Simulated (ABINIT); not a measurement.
# CsH: infrared lines

CsH (space group F4̄3m, No. 216), with a = 6.685 Å. The modes were computed with LDA in ABINIT (a plane-wave cutoff of 844 eV and 6 × 6 × 6 k-points), at the computed lattice constants. Each line is drawn with a width of 10 cm⁻¹, chosen for the plot; the lines are those of transverse modes, and the longitudinal ones of polar modes lie higher.

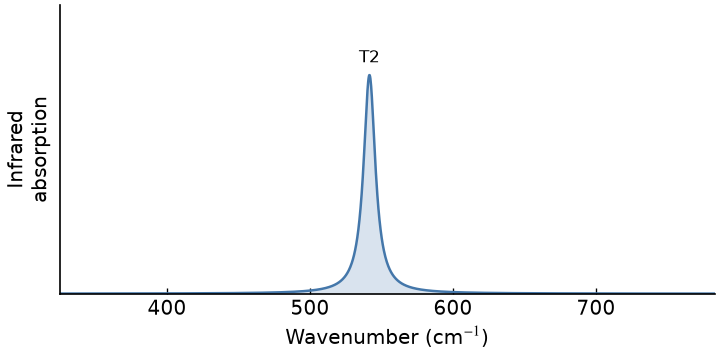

With two atoms in the primitive cell there are 3 optical modes. The two transverse ones lie at 541.6 cm⁻¹; the longitudinal one is lifted by its electric field. The vibrations raise the dielectric constant from 2.87 (electrons alone) to 5.07. By the Lyddane–Sachs–Teller relation the longitudinal partner of the single infrared mode then lies at 719 cm⁻¹.

This is a hypothetical crystal: its structure was drawn up for calculations, not measured.

Wall times in the study that this comes from, which may hold more runs than are used here (ABINIT, LDA, CsH, 2 atoms, k-mesh 6×6×6, cutoff 31 Ha), on shared hosts:

| run | hardware | wall time |
| --- | --- | --- |
| single point | 4 MPI ranks of Arm Neoverse V2 | 5.4 s |
| zone-centre linear response | 4 MPI ranks of Arm Neoverse V2 | 1.8 min |
| zone-centre analysis | 1 thread of Arm Neoverse V2 | 0.49 s |

Each time is that of one step. Some steps read the files of earlier runs, which need not all be listed here.
